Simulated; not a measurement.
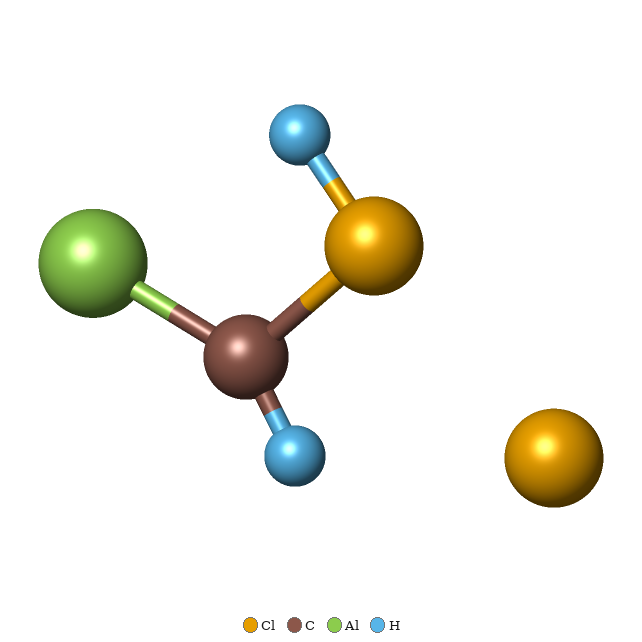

State: charge −1, singlet. The geometry was computed by an optimisation with PBE0-D4/def2-TZVPD. No frequency run is at hand to confirm it as a minimum. Properties computed with RKS PBE0-D4/def2-TZVPPD.

Predict the main results.

The species is CH₂AlCl₂⁻.
- HOMO energy (Kohn–Sham orbital): −1.56 eV

Time and hardware: the PBE0-D4/def2-TZVPPD run behind this (6 atoms in its input) took 4.7 s of wall time on 2 threads of Arm Neoverse V1. The host was shared, and the program was a development build.
